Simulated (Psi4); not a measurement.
# GeH2ClO (SMILES [O][GeH2][Cl]), step by step

Wanted: a structure relaxation (UCAM-B3LYP/def2-SVP), then the harmonic vibrations of GeH2ClO. Input form: an ASE script.

The results are computed with Psi4 1.11.

## Step 1: The system as given

GeH2ClO: 5 atoms, total charge 0, spin state doublet. SMILES: `[O][GeH2][Cl]`. All atoms were displaced at random from a relaxed shape. The run starts from this shape.

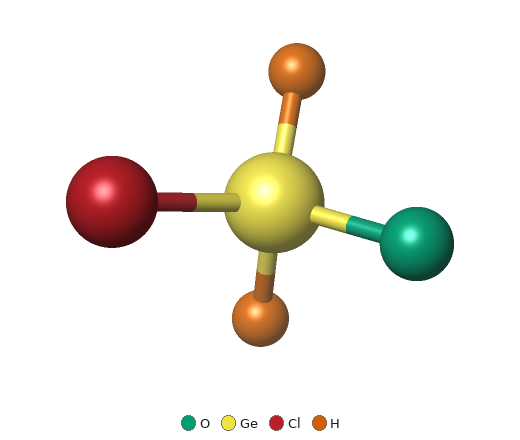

Viewed from a chosen angle; oxygen teal, germanium yellow, chlorine red, hydrogen orange.

## Step 2: A geometry optimisation at UCAM-B3LYP/def2-SVP (density fitting) (run 1)

Contents of clgeh2o.sdf:

```

     RDKit          3D

  5  4  0  0  0  0  0  0  0  0999 V2000
   -0.3404   -0.6509    1.5714 O   0  0  0  0  0  1  0  0  0  0  0  0
    0.1319   -0.0633   -0.0660 Ge  0  0  0  0  0  4  0  0  0  0  0  0
   -1.3684    1.3076   -0.8400 Cl  0  0  0  0  0  0  0  0  0  0  0  0
    0.0498   -1.3743   -0.8831 H   0  0  0  0  0  0  0  0  0  0  0  0
    1.4570    0.6401    0.1154 H   0  0  0  0  0  0  0  0  0  0  0  0
  2  1  1  0
  3  2  1  0
  4  2  1  0
  5  2  1  0
M  RAD  1   1   2
M  END
$$$$
```

Contents of run.py:

```python
import numpy as np
from ase.calculators.psi4 import Psi4
from ase.io import read
from ase.optimize import FIRE

a = read('clgeh2o.sdf')
calc = Psi4(atoms=a, method='cam-b3lyp', basis='def2-SVP', memory='1600MB', num_threads=1, charge=0, multiplicity=2, label='psi4-calc', reference='uks')
a.calc = calc

opt = FIRE(a)
done = opt.run(fmax=0.02, steps=40)
print('converged:', done)
for s, p in zip(a.symbols, a.positions):
    print(f'{s:2s} {p[0]:12.6f} {p[1]:12.6f} {p[2]:12.6f}')
```

Command:

```console
$ python run.py
```

psi4-calc.dat:

```text
[...]
  Running in c1 symmetry.
[...]
  Nuclear repulsion =  263.506093350237563
[...]
  Multiplicity = 2
[...]
  Nalpha       = 30
  Nbeta        = 29
[...]
    Number of basis functions: 74
[...]
   @DF-UKS iter   1: -2611.65646753942701   -2.11395e+00   3.27094e-02 ADIIS/DIIS
[...]
   @DF-UKS iter  23: -2613.23832937707357   -4.54747e-12   4.13668e-09 DIIS
[...]
   @S^2 Observed:                7.535563716E-01
[...]
    Orbital Energies [Eh]
    ---------------------
    Alpha Occupied:
       1A   -398.829024     2A   -101.568627     3A    -49.889007
       4A    -44.425297     5A    -44.424928     6A    -44.424355
       7A    -19.272920     8A     -9.524069     9A     -7.292081
      10A     -7.285171    11A     -7.284848    12A     -6.351533
      13A     -4.528512    14A     -4.527057    15A     -4.524462
      16A     -1.356028    17A     -1.352035    18A     -1.349102
      19A     -1.347375    20A     -1.347204    21A     -1.048522
      22A     -0.897551    23A     -0.639519    24A     -0.514033
      25A     -0.469233    26A     -0.465696    27A     -0.440881
      28A     -0.402822    29A     -0.385028    30A     -0.378136
    Alpha Virtual:
[...]
  @DF-UKS Final Energy: -2613.23832937707357
   => Energetics <=
    Nuclear Repulsion Energy =            263.5060933502375633
    One-Electron Energy =               -4158.7169058413201128
    Two-Electron Energy =                1372.2518286195725068
    DFT Exchange-Correlation Energy =     -90.2793455055637679
    Empirical Dispersion Energy =           0.0000000000000000
    VV10 Nonlocal Energy =                  0.0000000000000000
    Total Energy =                      -2613.2383293770740238
[...]
 Multipole Moments:
 ------------------------------------------------------------------------------------
     Multipole            Electronic (a.u.)      Nuclear  (a.u.)        Total (a.u.)
 ------------------------------------------------------------------------------------
 L = 1.  Multiply by 2.5417464519 to convert [e a0] to [Debye]
 Dipole X            :          1.8528852           -1.1735718            0.6793134
 Dipole Y            :         -1.0695551            0.8416155           -0.2279396
 Dipole Z            :         -0.3635021           -0.0899236           -0.4534257
 Magnitude           :                                                    0.8479493
[...]
  -Total Gradient:
     Atom            X                  Y                   Z
    ------   -----------------  -----------------  -----------------
       1        0.000085829183    -0.000335546794     0.000073270072
       2       -0.000090975167    -0.000113578697     0.000104399822
       3        0.000089892124     0.000053405736    -0.000016698268
       4       -0.000131888218     0.000027180766     0.000197056863
       5        0.000019561066     0.000257626071    -0.000090579641
[...]
```

Standard output:

```text
Step     Time          Energy          fmax
FIRE:    0 hh:mm:ss   -71109.803457        1.060749
FIRE:    1 hh:mm:ss   -71109.817117        0.597419
FIRE:    2 hh:mm:ss   -71109.824440        0.268120
FIRE:    3 hh:mm:ss   -71109.824887        0.255703
FIRE:    4 hh:mm:ss   -71109.825685        0.232115
FIRE:    5 hh:mm:ss   -71109.826681        0.199958
FIRE:    6 hh:mm:ss   -71109.827745        0.163337
FIRE:    7 hh:mm:ss   -71109.828798        0.153771
FIRE:    8 hh:mm:ss   -71109.829853        0.189204
FIRE:    9 hh:mm:ss   -71109.830942        0.198032
FIRE:   10 hh:mm:ss   -71109.832184        0.174432
FIRE:   11 hh:mm:ss   -71109.833488        0.115325
FIRE:   12 hh:mm:ss   -71109.834651        0.098845
FIRE:   13 hh:mm:ss   -71109.835536        0.107497
FIRE:   14 hh:mm:ss   -71109.836184        0.073959
FIRE:   15 hh:mm:ss   -71109.836473        0.034996
FIRE:   16 hh:mm:ss   -71109.836484        0.034357
FIRE:   17 hh:mm:ss   -71109.836503        0.033227
FIRE:   18 hh:mm:ss   -71109.836533        0.032853
FIRE:   19 hh:mm:ss   -71109.836566        0.032674
FIRE:   20 hh:mm:ss   -71109.836601        0.032318
FIRE:   21 hh:mm:ss   -71109.836639        0.031708
FIRE:   22 hh:mm:ss   -71109.836681        0.030786
FIRE:   23 hh:mm:ss   -71109.836729        0.029372
FIRE:   24 hh:mm:ss   -71109.836784        0.027365
FIRE:   25 hh:mm:ss   -71109.836842        0.024739
FIRE:   26 hh:mm:ss   -71109.836902        0.021595
FIRE:   27 hh:mm:ss   -71109.836954        0.018204
converged: True
O     -0.353663    -0.625926     1.591247
Ge     0.100032    -0.091324    -0.046400
Cl    -1.342151     1.300832    -0.829335
H      0.084165    -1.351048    -0.911909
H      1.441705     0.629767     0.086199
```

It took 6.4 min on 1 thread of AMD EPYC 7B13 (Zen 3), shared host; peak memory 0.92 GiB.

Steps, from the record of the run:

```csv
step,energy from the first frame kept (eV),largest force (eV/Å)
0,0.0000,1.0608
2,-0.0210,0.2681
4,-0.0222,0.2321
6,-0.0243,0.1633
8,-0.0264,0.1892
10,-0.0287,0.1744
12,-0.0312,0.0988
14,-0.0327,0.0740
16,-0.0330,0.0344
18,-0.0331,0.0329
20,-0.0331,0.0323
22,-0.0332,0.0308
24,-0.0333,0.0274
26,-0.0334,0.0216
27,-0.0335,0.0182
```

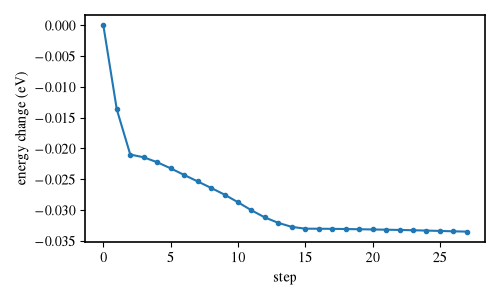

Energy along the run.

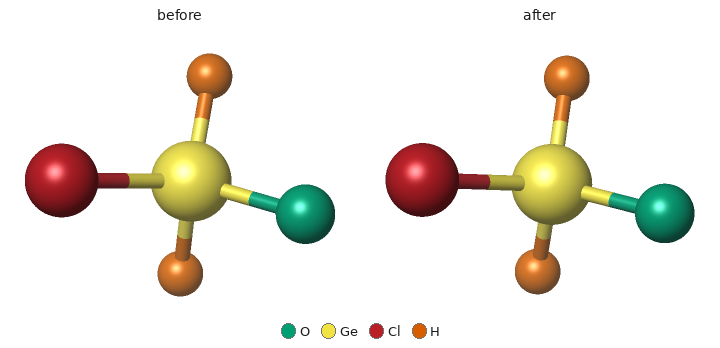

Before and after, at one scale.

After the run. Bond lengths: O1–Ge2 1.781 Å, Ge2–Cl3 2.152 Å, Ge2–H4 1.528 Å, Ge2–H5 1.529 Å. Angles: O1–Ge2–Cl3 111.0°, O1–Ge2–H4 105.7°, O1–Ge2–H5 106.6°, Cl3–Ge2–H4 108.7°, Cl3–Ge2–H5 108.3°, H4–Ge2–H5 116.5°.

## Step 3: The harmonic vibrations at UCAM-B3LYP/def2-SVP (density fitting) (run 2)

Contents of clgeh2o.sdf:

```

     RDKit          3D

  5  4  0  0  0  0  0  0  0  0999 V2000
   -0.3408   -0.6110    1.5749 O   0  0  0  0  0  1  0  0  0  0  0  0
    0.1129   -0.0764   -0.0628 Ge  0  0  0  0  0  4  0  0  0  0  0  0
   -1.3293    1.3158   -0.8457 Cl  0  0  0  0  0  0  0  0  0  0  0  0
    0.0970   -1.3361   -0.9283 H   0  0  0  0  0  0  0  0  0  0  0  0
    1.4546    0.6447    0.0698 H   0  0  0  0  0  0  0  0  0  0  0  0
  2  1  1  0
  3  2  1  0
  4  2  1  0
  5  2  1  0
M  RAD  1   1   2
M  END
$$$$
```

Contents of run_ase.py:

```python
import numpy as np
from ase.calculators.psi4 import Psi4
from ase.io import read
from ase.vibrations import Vibrations

mol = read('clgeh2o.sdf')
calc = Psi4(atoms=mol, method='cam-b3lyp', basis='def2-SVP', memory='1600MB', num_threads=1, charge=0, multiplicity=2, label='psi4-calc', reference='uks')
mol.calc = calc

vib = Vibrations(mol, delta=0.005)
vib.run()
vib.summary()
```

Command:

```console
$ python run_ase.py
```

psi4-calc.dat, cut to the lines that bear on the results:

```text
[...]
  Running in c1 symmetry.
[...]
  Nuclear repulsion =  263.498670972624382
[...]
  Multiplicity = 2
[...]
  Nalpha       = 30
  Nbeta        = 29
[...]
    Number of basis functions: 74
[...]
   @DF-UKS iter   1: -2611.65632455606419   -2.11415e+00   3.27099e-02 ADIIS/DIIS
[...]
   @DF-UKS iter  23: -2613.23832952308567   -4.54747e-13   4.03108e-09 DIIS
[...]
   @S^2 Observed:                7.535546027E-01
[...]
  @DF-UKS Final Energy: -2613.23832952308567
   => Energetics <=
    Nuclear Repulsion Energy =            263.4986709726243816
    One-Electron Energy =               -4158.7025164583355945
    Two-Electron Energy =                1372.2447816436579160
    DFT Exchange-Correlation Energy =     -90.2792656810330527
    Empirical Dispersion Energy =           0.0000000000000000
    VV10 Nonlocal Energy =                  0.0000000000000000
    Total Energy =                      -2613.2383295230861222
[...]
 Multipole Moments:
 ------------------------------------------------------------------------------------
     Multipole            Electronic (a.u.)      Nuclear  (a.u.)        Total (a.u.)
 ------------------------------------------------------------------------------------
 L = 1.  Multiply by 2.5417464519 to convert [e a0] to [Debye]
 Dipole X            :          1.8526972           -1.1736079            0.6790892
 Dipole Y            :         -1.0696328            0.8417136           -0.2279192
 Dipole Z            :         -0.3704408           -0.0847871           -0.4552279
 Magnitude           :                                                    0.8487295
[...]
  -Total Gradient:
     Atom            X                  Y                   Z
    ------   -----------------  -----------------  -----------------
       1        0.000137985905    -0.000322231090     0.000071509422
       2       -0.000177911586    -0.000146938501    -0.000110111950
       3        0.000043339252     0.000058417798    -0.000003189666
       4       -0.000184188662    -0.000019223428     0.000245748156
       5        0.000152583338     0.000318420011     0.000063247435
[...]
```

On the terminal:

```text
---------------------
  #    meV     cm^-1
---------------------
  0    1.3i     10.8i
  1    0.5i      4.4i
  2    0.3i      2.3i
  3    0.1i      0.9i
  4    0.6       5.0
  5    1.2       9.7
  6   25.1     202.3
  7   48.4     390.2
  8   54.2     437.3
  9   74.4     599.7
 10   87.2     703.6
 11   98.3     792.6
 12  103.5     834.4
 13  272.8    2199.9
 14  274.1    2211.1
---------------------
Zero-point energy: 0.520 eV
```

It took 7.1 min on 1 thread of AMD EPYC 7B13 (Zen 3), shared host; peak memory 0.99 GiB.

## Step 4: Summary of results

| quantity | value |
| --- | --- |
| run 1, UCAM-B3LYP/def2-SVP: total energy at the end | -2613.23833 Eh |
| run 1, UCAM-B3LYP/def2-SVP: dipole moment | 2.16 D |
| run 1, UCAM-B3LYP/def2-SVP: HOMO energy (highest over α and β) | -10.25 eV |
| run 1, UCAM-B3LYP/def2-SVP: LUMO energy (lowest over α and β) | -3.20 eV |
| run 1, UCAM-B3LYP/def2-SVP: ⟨S²⟩ | 0.754 |

**Reading.** The optimisation (run 1, UCAM-B3LYP/def2-SVP) took 27 steps and changed the energy by -0.033 eV.
